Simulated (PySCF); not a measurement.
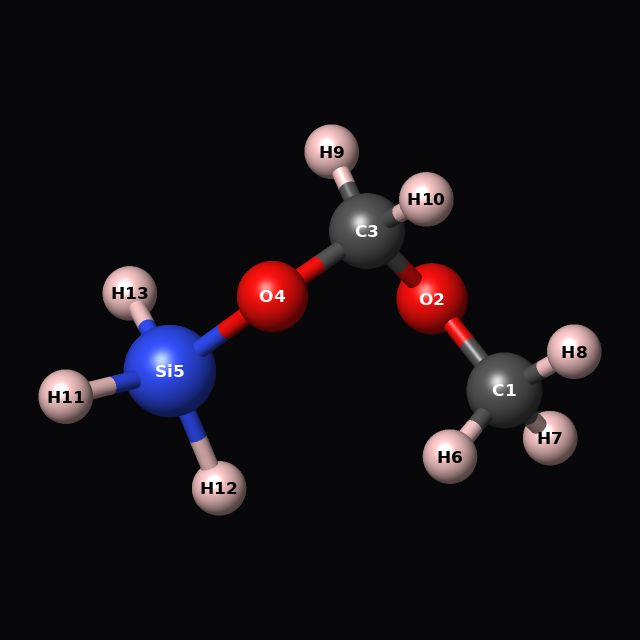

Every bond is drawn as one stick. Computed geometry: PBE0-D3(BJ)/def2-SVP optimisation. No frequency run is at hand to confirm it as a minimum. Computed with PBE0/6-31G (PySCF 2.14.0).

Question: Which bond has the lowest Mayer bond order?

Answer: O4–Si5, 0.71, at 1.678 Å.

List the Mayer bond orders of C1–O2, C1–H6, C1–H7, C1–H8, O2–C3, C3–O4, C3–H9, C3–H10, O4–Si5, Si5–H11, Si5–H12, Si5–H13.

```json
{"bond": "C1–O2", "Mayer order": "0.82", "length (Å)": "1.404"}
{"bond": "C1–H6", "Mayer order": "0.92", "length (Å)": "1.104"}
{"bond": "C1–H7", "Mayer order": "0.94", "length (Å)": "1.098"}
{"bond": "C1–H8", "Mayer order": "0.92", "length (Å)": "1.106"}
{"bond": "O2–C3", "Mayer order": "0.88", "length (Å)": "1.386"}
{"bond": "C3–O4", "Mayer order": "0.85", "length (Å)": "1.394"}
{"bond": "C3–H9", "Mayer order": "0.92", "length (Å)": "1.105"}
{"bond": "C3–H10", "Mayer order": "0.91", "length (Å)": "1.107"}
{"bond": "O4–Si5", "Mayer order": "0.71", "length (Å)": "1.678"}
{"bond": "Si5–H11", "Mayer order": "0.92", "length (Å)": "1.488"}
{"bond": "Si5–H12", "Mayer order": "0.89", "length (Å)": "1.493"}
{"bond": "Si5–H13", "Mayer order": "0.89", "length (Å)": "1.495"}
```

Run time: the PBE0/6-31G NMR shielding run behind this (13 atoms in its input) took 5.6 s on one thread of Arm Neoverse V1, with a peak memory of 0.44 GiB. The host was shared with other jobs.
